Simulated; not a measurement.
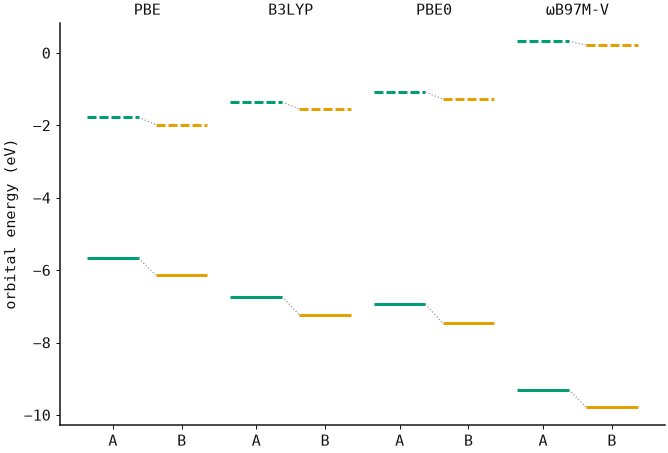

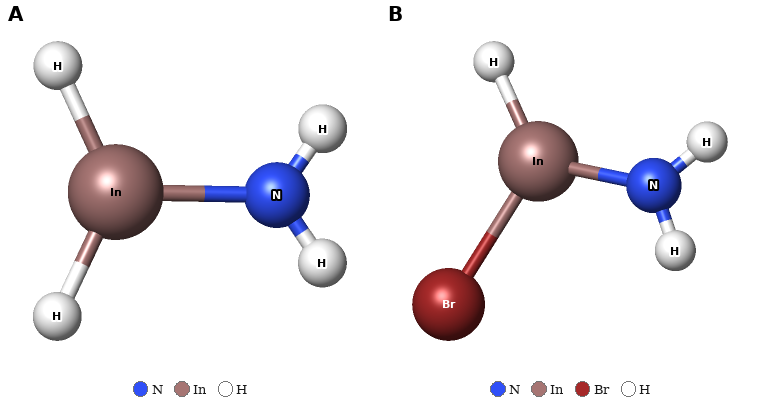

One change: A, InNH₄ (SMILES [NH2][InH2]), becomes B, InNH₃Br (SMILES [NH2][InH][Br]). H on In is replaced by Br. HOMO (solid) and LUMO (dashed) computed in def2-TZVPP at PBE0-D4/def2-TZVP geometries, both minima by their frequencies, gas phase. Empty levels above zero depend strongly on the basis.

**What does the change do to HOMO and LUMO?**

PBE: the HOMO falls by 0.47 eV, the LUMO falls by 0.21 eV, and the separation goes from 3.90 to 4.16 eV. B3LYP: the HOMO falls by 0.50 eV, the LUMO falls by 0.19 eV, and the separation goes from 5.37 to 5.68 eV. PBE0: the HOMO falls by 0.52 eV, the LUMO falls by 0.19 eV, and the separation goes from 5.86 to 6.19 eV. ωB97M-V: the HOMO falls by 0.48 eV, the LUMO falls by 0.11 eV, and the separation goes from 9.63 to 10.00 eV.

**Do the functionals agree on the effect?**

They agree on the direction for both levels; the HOMO shift lies between −0.52 and −0.47 eV and the LUMO shift between −0.21 and −0.11 eV, while the separations themselves differ by up to 5.8 eV between functionals.

Note: core potentials past krypton; spin-orbit coupling is left out, and with In it can shift these values.
